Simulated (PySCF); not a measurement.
## Electronic structure of C₂H₄BrCl₃Si in real space

Input

```
{"job": {"kind": "uv", "xc": "CAM-B3LYP", "basis": "def2-SVPD", "nstates": 8, "ntriplets": 3}, "charge": 0, "multiplicity": 1}
Cl    -1.210997    -2.080115     0.944067
C     -1.275116    -0.874940    -0.380988
Si    -0.384098     0.699708     0.194709
Br    -0.763378     2.275451    -1.307113
C      1.515828     0.425462     0.216591
Cl     2.018117    -0.483430    -1.233613
Cl     1.967979    -0.470627     1.686898
H     -2.325662    -0.696878    -0.602279
H     -0.809243    -1.329665    -1.254390
H     -0.822091     1.188740     1.490227
H      2.094085     1.348964     0.219926
```

Command:

```sh
OMP_NUM_THREADS=1 python probes_run.py task.json out
```

Geometry: GFN2-xTB.

These are results of PySCF, CAM-B3LYP/def2-SVPD, SCF density, gas phase, not measurements.

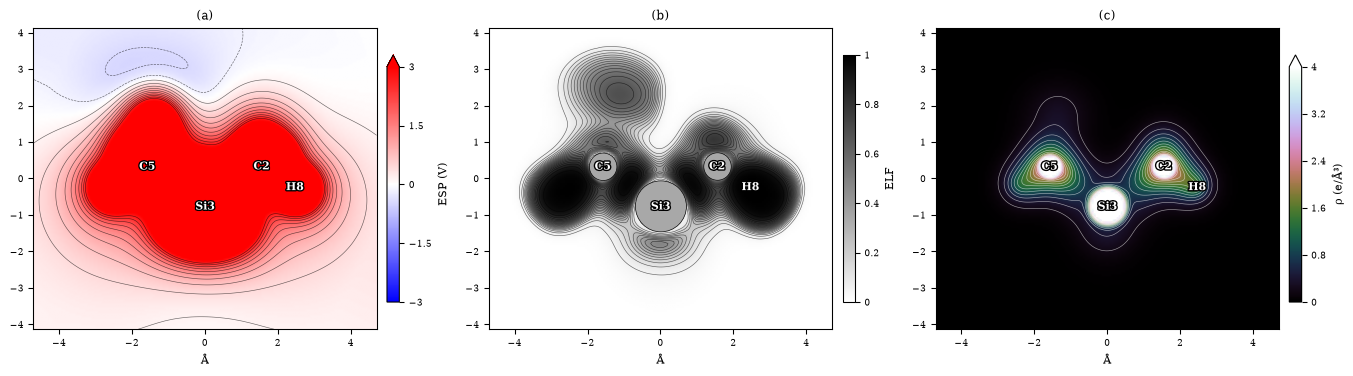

Figure 1. (a) electrostatic potential; (b) ELF; (c) total electron density on the plane of atoms C2, Si3 and C5. Grey discs cover the atomic cores in the ELF map.

Interpret the plot.

Answer. Atoms in the plane: C, Si and H.
C–Si (1.90 Å): the density is about 0.96 e/Å³ at the midpoint; the ELF peaks at about 1 between the atoms; localised, covalent bonding.
C–H (1.09 Å): the density is about 2 e/Å³ at the midpoint; the ELF climbs to about 1 towards the hydrogen, as it does in any bond to H: a covalent bond by its length.
In this plane, outside the dense part of the molecule, the potential is most negative (−0.5 V) near Cl6, which lies off the plane.

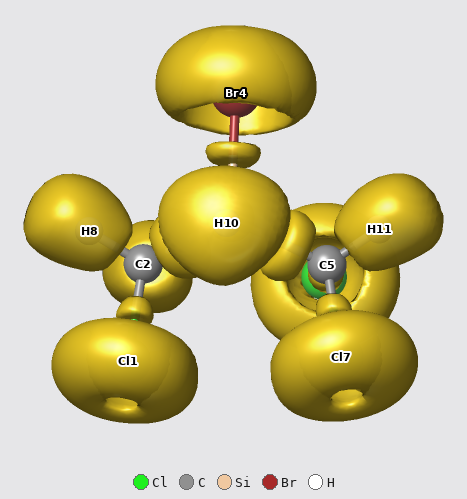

Figure 2. Isosurface of the electron localisation function at 0.8 (yellow), seen across its widest extent. Only the valence region is drawn (cores and ρ < 0.01 e/Å³ removed).

Describe the localisation domains.

Answer. The ELF exceeds this value in one region between bonded Br–Si atoms (shared pairs), three regions between bonded C–Cl atoms (shared pairs), two regions between bonded C–Si atoms (shared pairs), four regions around hydrogen nuclei, one ring or bowl of non-bonding electrons around Br and three rings or bowls of non-bonding electrons around Cl.


C–Cl (1.78 Å): the ELF peaks at about 0.90 between the atoms: a shared electron pair.

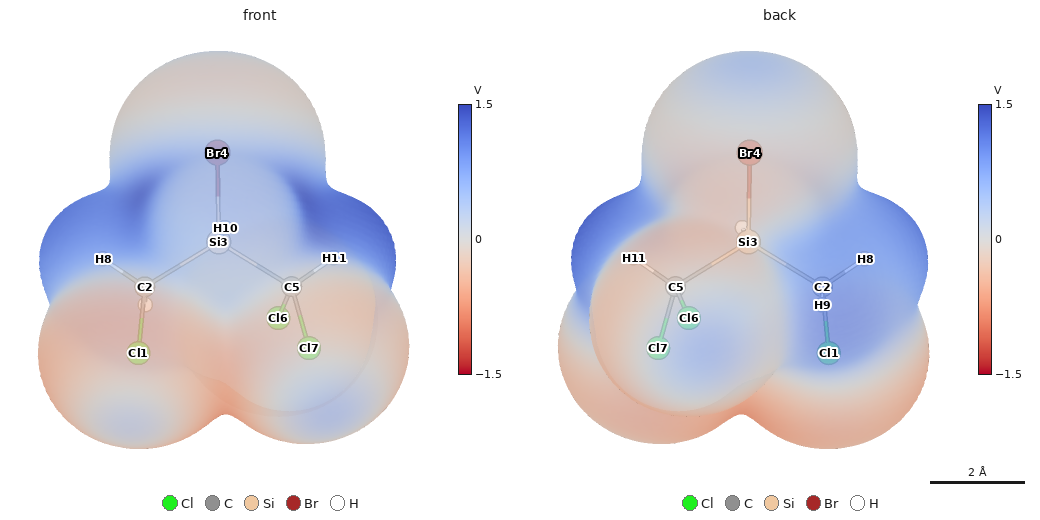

Figure 3. The molecular electrostatic potential painted on the density surface at 0.001 e/bohr³, seen from the front and from behind; the colour scale runs from red (negative) to blue (positive).

Describe the electrostatic potential map.

Answer. The most negative region (about −0.6 V) lies over Cl1 and Cl7, the most positive (about +1.3 V) over Si3 and H11. Cl1 shows a σ-hole: about +0.2 V at the tip opposite its bond, against about −0.4 V on its flanks. Br4 shows a σ-hole: about +0.4 V at the tip opposite its bond, against about 0.0 V on its flanks. Cl6 shows a σ-hole: about +0.5 V at the tip opposite its bond, against about −0.2 V on its flanks. Cl7 shows a σ-hole: about +0.4 V at the tip opposite its bond, against about −0.3 V on its flanks.

How polar is the molecule by this calculation?

Answer. Its dipole moment is 1.46 D.

The TDDFT CAM-B3LYP/def2-SVPD run behind this (11 atoms in its input) needed 2.1 min of wall time on one thread of Arm Neoverse N1, with a peak memory of 0.95 GiB. The host was shared with other jobs.
